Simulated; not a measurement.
# Sr2Hf2W: from a guess to a relaxed structure, part 2 of 3

The task: take a trial cell of Sr2Hf2W to zero force and stress.

DFT PBE, scalar-relativistic, plane waves, PAW.

## Step 3: A loose first relaxation

File input.yaml:

```yaml
crystal:
  lattice:
    - [3.79879733, 0.0, 0.0]
    - [-1.89939867, 3.28985499, 0.0]
    - [0.0, 0.0, 13.93891592]
  atoms:
    - { symbol: Sr, position: [0.66666667, 0.33333333, 0.36923725] }
    - { symbol: Sr, position: [0.33333333, 0.66666667, 0.80219593] }
    - { symbol: Hf, position: [0.33333333, 0.66666667, 0.15275791] }
    - { symbol: Hf, position: [0.0, 0.0, 0.58571659] }
    - { symbol: W, position: [0.0, 0.0, 0.0] }
basis:
  ecutwfc: 420
kpoints:
  mp_grid: { grid: [6, 6, 2] }
hamiltonian:
  xc: pbe
scf:
  occupations: { method: gaussian, width: 0.1 }
  lower_state_search: "off"
output:
  forces: true
  stress: true
  eigenvalues: true
relax:
  adjacent_minimum: "off"
  f_tol: 0.04
  max_steps: 70
  cell: { stress_tol: 0.4 }
```

Launch:

```console
$ dft run input.yaml --threads 1 --pin off --max-ram 2560MiB --backend cpu --events-out ev --progress --plain --runs-dir out
```

Output:

```text
Warning: RAYON_NUM_THREADS=1 ignored (pool sized by the plan → 1); use --threads N
Engine: dft, aarch64-unknown-linux-gnu
Pseudopotentials: kind: paw
Pseudopotential: Sr, paw, valence charge 10, recommended cutoff 420 eV (normal), Sr.paw
Pseudopotential: Hf, paw, valence charge 26, recommended cutoff 420 eV (normal), Hf.paw
Pseudopotential: W, paw, valence charge 14, recommended cutoff 420 eV (normal), W.paw
Functional definition: PBE
  parameter kappa = 0.804
  parameter beta = 0.06672455060314922
  exchange = pbe_x(kappa = kappa, mu = beta*pi^2/3)
  correlation = pbe_c(beta = beta)
Crystal: 5 atoms, lattice volume = 174.201 Å³
Basis set: ecut = 420 eV, 3407 PW (Γ), exchange–correlation on 54×54×192 points (8 copies of the dense FFT grid, shifted against one another)
Bands: 52, of which v1, the nominal top of the filled ones, is band 43 counted from 1 (42 counted from 0)
Symmetry: 6 space group operations
Space group: P3m1 (ITA 156), of the structure as read, at distance tolerance 5.6e-5 Å
k-points: 14 of 72 (time reversal used)
Non-local potential: Sr, projectors of the file, l = 0: 3, l = 1: 2, l = 2: 2
Non-local potential: Hf, projectors of the file, l = 0: 3, l = 1: 2, l = 2: 2, l = 3: 3
Non-local potential: W, projectors of the file, l = 0: 3, l = 1: 2, l = 2: 2, l = 3: 1
PAW form: soft (Blöchl's): semilocal exchange-correlation on the pseudo side does not see the compensation charge
PAW one-centre angular grid: Sr, 110 points (default); XC on 64 Gauss nodes
PAW one-centre angular grid: Hf, 590 points (default); XC on 64 Gauss nodes
PAW one-centre angular grid: W, 590 points (default); XC on 64 Gauss nodes
Initial density: superposition of atomic densities (neutral atoms: chi_scale 0, normalization atom), corrected by the library's trained network
Initial wavefunctions: pseudopotential atomic-orbital guess
Functional: x = pbe(κ = 0.804, μ = 0.2195149727645171), c = pbe(β = 0.06672455060314922)
SCF iter   1: F=—  HF=-48909.822291 eV  |F-HF|=—  |Δ(HF+E_count)|=         —  Δρ=1.40e-2  dr2=7.61e0  ethr=1.77e-3  ⟨swp⟩=6.7  Hψ=3244  notcnv=0
preconditioner: auto → Kerker (q_TF=auto, 2.425 Å⁻¹)  [metal: Δε(μ)=0.003 eV  Ē_g=11.411 eV  σ=0.100 eV  W_gap=0.02  n_scr=52 (ndim 8)  ℏωp=21.4 eV  f_vac=0.000  D(μ)=12.54/eV (n_scr^D=136)]
SCF iter   2: F=—  HF=-48909.709106 eV  |F-HF|=—  |Δ(HF+E_count)|=   1.13e-1  Δρ=4.60e-3  dr2=3.76e-1  ethr=1.77e-3  ⟨swp⟩=1.1  Hψ=843  notcnv=0  defer=2
SCF iter   3: F=—  HF=-48909.698220 eV  |F-HF|=—  |Δ(HF+E_count)|=   1.09e-2  Δρ=1.84e-3  dr2=2.43e-2  ethr=4.37e-4  ⟨swp⟩=1.9  Hψ=717  notcnv=0  defer=2
SCF iter   4: F=—  HF=-48909.697692 eV  |F-HF|=—  |Δ(HF+E_count)|=   5.28e-4  Δρ=9.71e-4  dr2=2.44e-3  ethr=2.82e-5  ⟨swp⟩=2.0  Hψ=1240  notcnv=0  defer=2
SCF iter   5: F=—  HF=-48909.696723 eV  |F-HF|=—  |Δ(HF+E_count)|=   9.69e-4  Δρ=3.94e-4  dr2=6.22e-4  ethr=2.83e-6  ⟨swp⟩=2.0  Hψ=1231  notcnv=0  defer=2
SCF iter   6: F=—  HF=-48909.696695 eV  |F-HF|=—  |Δ(HF+E_count)|=   2.79e-5  Δρ=1.14e-4  dr2=8.93e-5  ethr=7.23e-7  ⟨swp⟩=1.8  Hψ=741  notcnv=0  defer=2
SCF iter   7: F=—  HF=-48909.696697 eV  |F-HF|=—  |Δ(HF+E_count)|=   2.13e-6  Δρ=5.48e-5  dr2=1.44e-5  ethr=1.04e-7  ⟨swp⟩=2.0  Hψ=1226  notcnv=0  defer=8
SCF iter   8: F=—  HF=-48909.696692 eV  |F-HF|=—  |Δ(HF+E_count)|=   5.24e-6  Δρ=1.86e-5  dr2=4.04e-6  ethr=1.67e-8  ⟨swp⟩=2.0  Hψ=1275  notcnv=0  defer=8
SCF iter   9: F=—  HF=-48909.696692 eV  |F-HF|=—  |Δ(HF+E_count)|=   5.24e-7  Δρ=6.93e-6  dr2=1.94e-7  ethr=4.70e-9  ⟨swp⟩=2.0  Hψ=899  notcnv=0  defer=8
SCF iter  10: F=-48909.696692 eV  HF=-48909.696692 eV  |F-HF|=3.17e-8  |Δ(HF+E_count)|=   1.35e-8  Δρ=2.26e-6  dr2=3.19e-8  ethr=1.16e-10  ⟨swp⟩=12.1  Hψ=3322  notcnv=0
SCF 1 converged in 10 iterations: F = -48909.696692 eV  dr2 = 3.19e-8
relax step   1: F+E_penalty+E_count = -48909.69669154 eV  Δ(F+E_penalty+E_count) = +0.000e0 eV  max|allowed force component| = 3.341e0 eV/Å  Δτ_max = 0.0000 Å  P = -9.611 GPa  Ω = 174.201 Å³  (10 SCF iters, dr2 threshold 1.00e-7 eV, accepted)
Crystal: 5 atoms, lattice volume = 162.782 Å³
Basis set: ecut = 420 eV, 3165 PW (Γ), exchange–correlation on 54×54×192 points (8 copies of the dense FFT grid, shifted against one another)
Initial density: handed on by an earlier stage of this run
Initial wavefunctions: those handed on with the density
SCF iter   1: F=—  HF=-48911.449846 eV  |F-HF|=—  |Δ(HF+E_count)|=         —  Δρ=2.18e-2  dr2=1.79e1  ethr=3.10e-3  ⟨swp⟩=9.5  Hψ=3241  notcnv=0
preconditioner: auto → Kerker (q_TF=auto, 2.453 Å⁻¹)  [metal: Δε(μ)=0.063 eV  Ē_g=11.406 eV  σ=0.100 eV  W_gap=0.34  n_scr=52 (ndim 8)  ℏωp=22.2 eV  f_vac=0.000  D(μ)=4.62/eV (n_scr^D=38)]
SCF iter   2: F=—  HF=-48911.053909 eV  |F-HF|=—  |Δ(HF+E_count)|=   3.96e-1  Δρ=9.28e-3  dr2=2.35e0  ethr=3.10e-3  ⟨swp⟩=1.0  Hψ=840  notcnv=0  defer=2
SCF iter   3: F=—  HF=-48910.983447 eV  |F-HF|=—  |Δ(HF+E_count)|=   7.05e-2  Δρ=3.83e-3  dr2=1.31e-1  ethr=2.73e-3  ⟨swp⟩=1.6  Hψ=713  notcnv=0  defer=3
SCF iter   4: F=—  HF=-48910.975182 eV  |F-HF|=—  |Δ(HF+E_count)|=   8.26e-3  Δρ=2.38e-3  dr2=2.67e-2  ethr=1.52e-4  ⟨swp⟩=2.0  Hψ=1219  notcnv=0  defer=21
SCF iter   5: F=—  HF=-48910.967059 eV  |F-HF|=—  |Δ(HF+E_count)|=   8.12e-3  Δρ=1.07e-3  dr2=3.70e-2  ethr=3.11e-5  ⟨swp⟩=2.0  Hψ=1031  notcnv=0  defer=21
SCF iter   6: F=—  HF=-48910.966393 eV  |F-HF|=—  |Δ(HF+E_count)|=   6.66e-4  Δρ=4.19e-4  dr2=5.07e-4  ethr=3.11e-5  ⟨swp⟩=1.0  Hψ=710  notcnv=0  defer=21
SCF iter   7: F=—  HF=-48910.966357 eV  |F-HF|=—  |Δ(HF+E_count)|=   3.66e-5  Δρ=4.21e-4  dr2=3.50e-3  ethr=5.90e-7  ⟨swp⟩=2.1  Hψ=1357  notcnv=0  defer=19
SCF iter   8: F=—  HF=-48910.966245 eV  |F-HF|=—  |Δ(HF+E_count)|=   1.12e-4  Δρ=1.45e-4  dr2=3.93e-4  ethr=5.90e-7  ⟨swp⟩=2.0  Hψ=924  notcnv=0  defer=20
SCF iter   9: F=—  HF=-48910.966224 eV  |F-HF|=—  |Δ(HF+E_count)|=   2.07e-5  Δρ=2.52e-5  dr2=2.54e-6  ethr=4.56e-7  ⟨swp⟩=1.0  Hψ=715  notcnv=0  defer=20
SCF iter  10: F=-48910.966224 eV  HF=-48910.966224 eV  |F-HF|=2.81e-7  |Δ(HF+E_count)|=   1.89e-7  Δρ=7.15e-6  dr2=2.27e-7  ethr=5.81e-10  ⟨swp⟩=12.7  Hψ=3460  notcnv=0
SCF 2 converged in 10 iterations: F = -48910.966224 eV  dr2 = 2.27e-7
relax step   2: F+E_penalty+E_count = -48910.96622380 eV  Δ(F+E_penalty+E_count) = -1.270e0 eV  max|allowed force component| = 7.069e-1 eV/Å  Δτ_max = 0.1950 Å  P = -6.035 GPa  Ω = 162.782 Å³  energy of the carried Pulay correction = +1.010e-3 eV  (10 SCF iters, dr2 threshold 5.00e-7 eV, accepted)
Crystal: 5 atoms, lattice volume = 144.646 Å³
Basis set: ecut = 420 eV, 2799 PW (Γ), exchange–correlation on 54×54×192 points (8 copies of the dense FFT grid, shifted against one another)
SCF iter   1: F=—  HF=-48912.845352 eV  |F-HF|=—  |Δ(HF+E_count)|=         —  Δρ=4.68e-2  dr2=6.85e1  ethr=3.10e-3  ⟨swp⟩=11.0  Hψ=3261  notcnv=0
preconditioner: auto → Kerker (q_TF=auto, 2.502 Å⁻¹)  [metal: Δε(μ)=0.036 eV  Ē_g=11.423 eV  σ=0.100 eV  W_gap=0.20  n_scr=52 (ndim 8)  ℏωp=23.5 eV  f_vac=0.000  D(μ)=10.41/eV (n_scr^D=110)]
SCF iter   2: F=—  HF=-48911.902355 eV  |F-HF|=—  |Δ(HF+E_count)|=   9.43e-1  Δρ=2.19e-2  dr2=1.83e1  ethr=3.10e-3  ⟨swp⟩=2.3  Hψ=925  notcnv=0  defer=10
SCF iter   3: F=—  HF=-48911.534482 eV  |F-HF|=—  |Δ(HF+E_count)|=   3.68e-1  Δρ=5.32e-3  dr2=1.75e-1  ethr=3.10e-3  ⟨swp⟩=2.6  Hψ=803  notcnv=0  defer=10
SCF iter   4: F=—  HF=-48911.524751 eV  |F-HF|=—  |Δ(HF+E_count)|=   9.73e-3  Δρ=2.73e-3  dr2=4.22e-2  ethr=2.04e-4  ⟨swp⟩=2.1  Hψ=1063  notcnv=0  defer=20
SCF iter   5: F=—  HF=-48911.521987 eV  |F-HF|=—  |Δ(HF+E_count)|=   2.76e-3  Δρ=1.71e-3  dr2=7.74e-3  ethr=4.90e-5  ⟨swp⟩=2.0  Hψ=1280  notcnv=0  defer=20
SCF iter   6: F=—  HF=-48911.518279 eV  |F-HF|=—  |Δ(HF+E_count)|=   3.71e-3  Δρ=6.00e-4  dr2=9.45e-4  ethr=9.00e-6  ⟨swp⟩=2.0  Hψ=1249  notcnv=0  defer=20
SCF iter   7: F=—  HF=-48911.518174 eV  |F-HF|=—  |Δ(HF+E_count)|=   1.06e-4  Δρ=1.50e-4  dr2=1.14e-4  ethr=1.10e-6  ⟨swp⟩=2.0  Hψ=1109  notcnv=0  defer=20
SCF iter   8: F=—  HF=-48911.518188 eV  |F-HF|=—  |Δ(HF+E_count)|=   1.41e-5  Δρ=6.33e-5  dr2=1.79e-5  ethr=1.33e-7  ⟨swp⟩=2.0  Hψ=1309  notcnv=0  defer=20
SCF iter   9: F=—  HF=-48911.518180 eV  |F-HF|=—  |Δ(HF+E_count)|=   7.71e-6  Δρ=2.34e-5  dr2=4.08e-6  ethr=2.08e-8  ⟨swp⟩=2.0  Hψ=1087  notcnv=0  defer=20
SCF iter  10: F=-48911.518180 eV  HF=-48911.518180 eV  |F-HF|=1.65e-7  |Δ(HF+E_count)|=   1.38e-7  Δρ=1.07e-5  dr2=3.24e-7  ethr=5.81e-10  ⟨swp⟩=12.6  Hψ=4202  notcnv=0
SCF 3 converged in 10 iterations: F = -48911.518180 eV  dr2 = 3.24e-7
relax step   3: F+E_penalty+E_count = -48911.51817977 eV  Δ(F+E_penalty+E_count) = -5.520e-1 eV  max|allowed force component| = 6.970e-1 eV/Å  Δτ_max = 0.0600 Å  P = -1.292 GPa  Ω = 144.646 Å³  energy of the carried Pulay correction = +2.764e-3 eV  (10 SCF iters, dr2 threshold 5.00e-7 eV, accepted)
[... 14 lines left out ...]
relax step   4: F+E_penalty+E_count = -48911.56791943 eV  Δ(F+E_penalty+E_count) = -4.974e-2 eV  max|allowed force component| = 6.402e-1 eV/Å  Δτ_max = 0.1242 Å  P = +1.193 GPa  Ω = 134.841 Å³  energy of the carried Pulay correction = +3.798e-3 eV  (10 SCF iters, dr2 threshold 5.00e-7 eV, accepted)
[... 14 lines left out ...]
relax step   5: F+E_penalty+E_count = -48911.60209321 eV  Δ(F+E_penalty+E_count) = -3.417e-2 eV  max|allowed force component| = 4.306e-2 eV/Å  Δτ_max = 0.0644 Å  P = +0.007 GPa  Ω = 138.694 Å³  energy of the carried Pulay correction = +3.384e-3 eV  (10 SCF iters, dr2 threshold 5.00e-7 eV, accepted)
[... 11 lines left out ...]
relax step   6: F+E_penalty+E_count = -48911.60288324 eV  Δ(F+E_penalty+E_count) = -7.900e-4 eV  max|allowed force component| = 4.805e-3 eV/Å  Δτ_max = 0.0052 Å  P = +0.017 GPa  Ω = 138.553 Å³  energy of the carried Pulay correction = +3.399e-3 eV  (7 SCF iters, dr2 threshold 1.16e-7 eV, accepted)
Basis set: ecut = 420 eV, 2697 PW (Γ), exchange–correlation on 48×48×192 points (8 copies of the dense FFT grid, shifted against one another)
Initial wavefunctions: pseudopotential atomic-orbital guess (no wavefunctions were taken with the density)
iter 1 solved again at ethr=8.62e-6 eV; its pass at ethr=3.10e-3 eV (dr2=7.42e-3 eV) is discarded
SCF iter   1: F=—  HF=-48911.600299 eV  |F-HF|=—  |Δ(HF+E_count)|=         —  Δρ=1.76e-4  dr2=5.78e-6  ethr=8.62e-6  ⟨swp⟩=2.5  Hψ=4885  notcnv=0
eigensolver tolerance schedule: the retry pair's looser diagonalisation over-reported the residual by 1282.57 of it (diagonalisation noise at an unbounded share of the residual, at the tolerance the schedule requests for it); recorded, not acted on — ethr = c·dr2/N_el stays at c = 1.0e-1
preconditioner: auto → Kerker (q_TF=auto, 2.520 Å⁻¹)  [metal: Δε(μ)=0.061 eV  Ē_g=11.355 eV  σ=0.100 eV  W_gap=0.32  n_scr=40 (ndim 8)  ℏωp=24.0 eV  f_vac=0.000  D(μ)=7.39/eV (n_scr^D=66)]
SCF iter   2: F=—  HF=-48911.600276 eV  |F-HF|=—  |Δ(HF+E_count)|=   2.29e-5  Δρ=1.12e-4  dr2=7.52e-6  ethr=6.72e-9  ⟨swp⟩=3.0  Hψ=1448  notcnv=0
SCF iter   3: F=—  HF=-48911.600276 eV  |F-HF|=—  |Δ(HF+E_count)|=   2.13e-7  Δρ=6.10e-5  dr2=1.36e-6  ethr=6.72e-9  ⟨swp⟩=2.0  Hψ=1207  notcnv=0
SCF iter   4: F=—  HF=-48911.600277 eV  |F-HF|=—  |Δ(HF+E_count)|=   3.01e-7  Δρ=1.65e-5  dr2=1.08e-7  ethr=1.58e-9  ⟨swp⟩=2.0  Hψ=953  notcnv=0
SCF iter   5: F=—  HF=-48911.600277 eV  |F-HF|=—  |Δ(HF+E_count)|=   3.28e-8  Δρ=3.29e-6  dr2=1.46e-8  ethr=1.26e-10  ⟨swp⟩=2.0  Hψ=1309  notcnv=0
SCF iter   6: F=-48911.600277 eV  HF=-48911.600277 eV  |F-HF|=1.27e-9  |Δ(HF+E_count)|=   2.31e-9  Δρ=1.18e-6  dr2=1.45e-9  ethr=3.72e-12  ⟨swp⟩=4.4  Hψ=3091  notcnv=0
SCF 7 converged in 6 iterations: F = -48911.600277 eV  dr2 = 1.45e-9
relax step   7: F+E_penalty+E_count = -48911.60027656 eV  Δ(F+E_penalty+E_count) = +2.607e-3 eV  max|allowed force component| = 5.615e-3 eV/Å  Δτ_max = 0.0000 Å  P = +0.010 GPa  Ω = 138.553 Å³  stress off target by 7.29e-2 GPa  SCF on the basis re-selected at this cell (its energy is not comparable with the rows above)  (6 SCF iters)
basis re-selected at this cell: Δ(F+E_penalty+E_count) = +2.607e-3 eV, ΔP = -0.007 GPa vs the last step (what re-selecting the basis moved, of the pressure what is left beyond the Pulay correction that the steps carried, after the strain that the cell walked since its last selection, with what the two solves' SCF thresholds leave and, on support functions, any second-order correction that the steps lacked; it is no measure of the basis error at this ecutwfc). The dense FFT grid was sized anew with the basis: this SCF ran on 24×24×96 points, the steps before it on 27×27×96, so part of this shift can come from that change (see relax.cell in the input reference). This SCF's stress stands 7.29e-2 GPa from its target on what of the cell is left free (relax.cell.stress_tol is 4.00e-1 GPa) and its largest allowed force component is 5.61e-3 eV/Å (relax.f_tol is 4.00e-2 eV/Å): within both
SCF converged after 6 iterations
Free energy (F): -48911.600277 eV
Harris-Foulkes:  -48911.600277 eV  (|F-HF|=1.27e-9)
Internal energy: -48911.563329 eV  (E = F + TS)
E sigma→0 (E₀):  -48911.581803 eV
Entropy (-TS):   -0.036947 eV (-7.389 meV/atom)
Fermi energy:    13.008152 eV
--- Per-component energies (eV) ---
  E_band       = -581.504926
  E_kinetic    = 1784.258613
  E_local      = -17387.144753  (includes V_loc(G=0)·N_el)
  E_nonlocal   = -2079.866148
  E_hartree    = 7775.415042
  E_xc         = -1209.266844
  E_vxc        = -1089.475223  (∫ρ·V_xc dr)
  E_paw        = -27806.773064  (= ΣΔE_a)
  E_vpaw       = 2639.894119  (= ΣTr[D̂ρ^β])
  E_aug_tail   = -0.000063  (compensation charges beyond the density's cutoff)
  E_ewald      = -9988.186112
  E_smearing   = -0.036947  (= −TS)
  E_closure    = -0.000000  (closes the sum)
  Σ components = -48911.600277   (vs F -48911.600277, Δ=0.00e0)
--- Forces (eV/Å), atoms counted from 1 ---
  atom   1  Sr    -0.00000000    -0.00000000     0.00398391
  atom   2  Sr     0.00000000     0.00000000    -0.00489840
  atom   3  Hf    -0.00000000    -0.00000000     0.00483024
  atom   4  Hf     0.00000000    -0.00000000     0.00168167
  atom   5  W      0.00000000     0.00000000    -0.00561881
  max |Σ_I F_I| component: 2.14e-5 eV/Å
--- Stress (GPa, compression-positive) ---
       -0.020924       0.000000       0.000000
        0.000000      -0.020924      -0.000000
        0.000000      -0.000000       0.072885
  P = ⅓ Tr σ = 0.0103 GPa (0.103 kbar)
--- Band table (eV; the first three rows and the last of 14) ---
  k-point 0: bands = ["-60.2958", "-49.3290", "-48.5097", "-24.5260", "-24.5260", "-24.4925", "-22.4843", "-22.3955", "-17.9885", "-17.7743", "-17.7743", "-17.2180", "-17.0592", "-17.0592", "-4.5040", "-4.4327", "-4.0378", "-4.0378", "-3.9678", "-3.9678", "0.6826", "0.6871", "0.6871", "0.6952", "0.6956", "0.6956", "0.7356", "1.5001", "1.5106", "1.5208", "1.5208", "1.5249", "1.5249", "1.5505", "6.8652", "7.9902", "9.1649", "10.2795", "10.8572", "12.4217", "12.4217", "12.7333", "12.7333", "12.8302", "13.4746", "14.2757", "14.4526", "14.4526", "14.8884", "15.7567", "15.7567", "16.0743"]
  k-point 1: bands = ["-60.2958", "-49.3290", "-48.5097", "-24.5260", "-24.5260", "-24.4925", "-22.4843", "-22.3955", "-17.9884", "-17.7743", "-17.7743", "-17.2179", "-17.0592", "-17.0592", "-4.5036", "-4.4332", "-4.0378", "-4.0378", "-3.9678", "-3.9678", "0.6826", "0.6871", "0.6871", "0.6952", "0.6956", "0.6956", "0.7356", "1.5001", "1.5106", "1.5208", "1.5208", "1.5249", "1.5249", "1.5505", "6.9069", "7.8433", "9.3694", "10.4166", "10.5839", "12.4216", "12.4216", "12.7244", "12.7335", "12.7335", "13.6671", "14.3531", "14.4507", "14.4507", "14.7494", "15.7607", "15.7607", "16.1650"]
  k-point 2: bands = ["-60.2944", "-49.3256", "-48.5063", "-24.5617", "-24.5351", "-24.4886", "-22.4462", "-22.3576", "-17.9795", "-17.8427", "-17.7908", "-17.2097", "-17.1278", "-17.0758", "-4.4495", "-4.3777", "-4.3537", "-4.2884", "-4.1053", "-4.0361", "0.6842", "0.6877", "0.6898", "0.6914", "0.6946", "0.7015", "0.7281", "1.5047", "1.5150", "1.5202", "1.5223", "1.5234", "1.5248", "1.5422", "7.5234", "8.6140", "9.6605", "10.7689", "11.4419", "11.9332", "12.3040", "12.6779", "12.9997", "13.0784", "13.4308", "13.7794", "14.3405", "14.8345", "15.0290", "15.1831", "15.4329", "15.7291"]
  k-point 13: bands = ["-60.2896", "-49.3140", "-48.4942", "-24.6289", "-24.6231", "-24.4752", "-22.3097", "-22.2214", "-17.9630", "-17.9629", "-17.9480", "-17.2540", "-17.2436", "-17.1801", "-4.8622", "-4.8606", "-4.8112", "-4.7930", "-4.2548", "-4.1768", "0.6850", "0.6851", "0.6923", "0.6923", "0.6950", "0.7016", "0.7246", "1.5118", "1.5143", "1.5154", "1.5186", "1.5272", "1.5296", "1.5399", "10.9905", "11.1057", "11.3189", "11.6385", "12.1632", "12.3930", "12.4916", "12.5641", "12.7327", "12.8712", "13.1277", "13.4767", "14.1346", "14.2716", "14.4689", "15.2528", "15.7824", "16.2159"]
--- Relaxed structure (6 steps of the walk, 6 accepted, 1 SCFs on fresh bases) ---
  F+E_penalty+E_count = -48911.60027656 eV   max|allowed force component| = 5.615e-3 eV/Å   (the final SCF, on the basis selected at the relaxed cell)
  cell:  # Å, volume = 138.5533 Å³
    - [3.423647872269742, 2.60167084462497e-9, 3.79898268823963e-33]
    - [-1.711823938387984, 2.964966029697302, -5.076058054587812e-33]
    - [1.393959606808125e-32, -1.345892034159569e-32, 13.649228393683432]
  atoms:
    - { symbol: Sr, position: [0.666666666666667, 0.3333333333333333, 0.37552683703539563] }
    - { symbol: Sr, position: [0.3333333333333334, 0.6666666666666665, 0.8072041851324951] }
    - { symbol: Hf, position: [0.3333333333333334, 0.6666666666666665, 0.1371394683494858] }
    - { symbol: Hf, position: [3.70074342231036e-17, -4.2188474819950657e-17, 0.5884954836867037] }
    - { symbol: W, position: [3.70074342231036e-17, -4.2188474819950657e-17, 0.001541705795919655] }
```

It took 3.2 min on 1 thread of Arm Neoverse N1, shared host; peak memory 0.45 GiB.

Relaxation path:

```
step  E - E(step 1) (eV/cell)  largest force component (eV/Å)  pressure (GPa)  volume (Å³)
   1                   0.0000                          3.3407           -9.61       174.20
   2                  -1.2695                          0.7069           -6.03       162.78
   3                  -1.8215                          0.6970           -1.29       144.65
   4                  -1.8712                          0.6402            1.19       134.84
   5                  -1.9054                          0.0431            0.01       138.69
   6                  -1.9062                          0.0048            0.02       138.55
   7                  -1.9036                          0.0056            0.01       138.55
```

Step 1 is the start. Step 7 repeats the geometry before it on a plane-wave basis chosen anew for that cell, so its energy need not be comparable with the rows above.

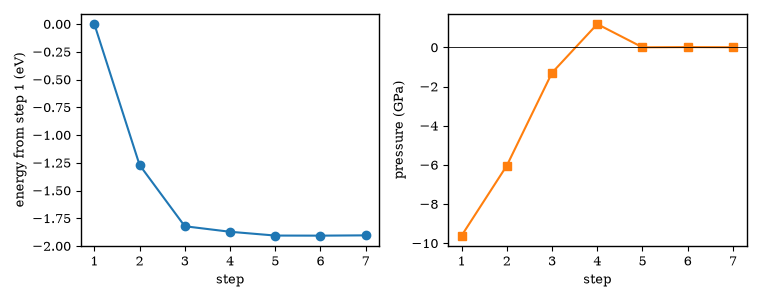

Energy and pressure along the relaxation.

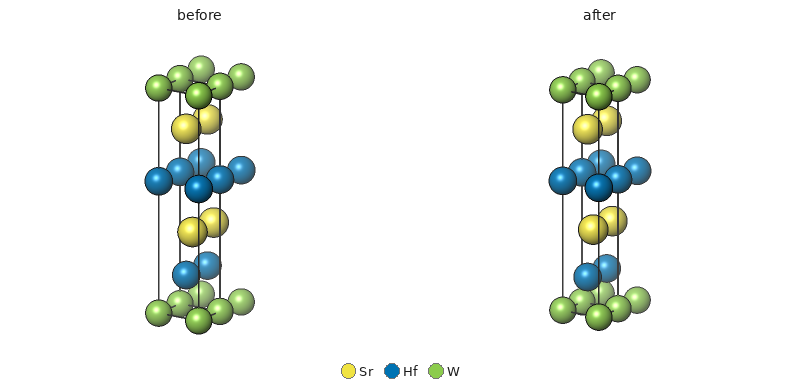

Before and after, at one scale.

|  | before | after | change |
| --- | --- | --- | --- |
| a (Å) | 3.799 | 3.424 | -9.9 % |
| b (Å) | 3.799 | 3.424 | -9.9 % |
| c (Å) | 13.939 | 13.649 | -2.1 % |
| volume (Å³/atom) | 34.84 | 27.71 | -20.5 % |
| shortest distance (Å) | 3.057 | 2.708 | -11.4 % |
| space group (0.01 Å) | P3m1 | P3m1 | same |

The run keeps the 6 symmetry operations of the start, so it could not have lowered the symmetry.

(Continued in part 3 of 3.)
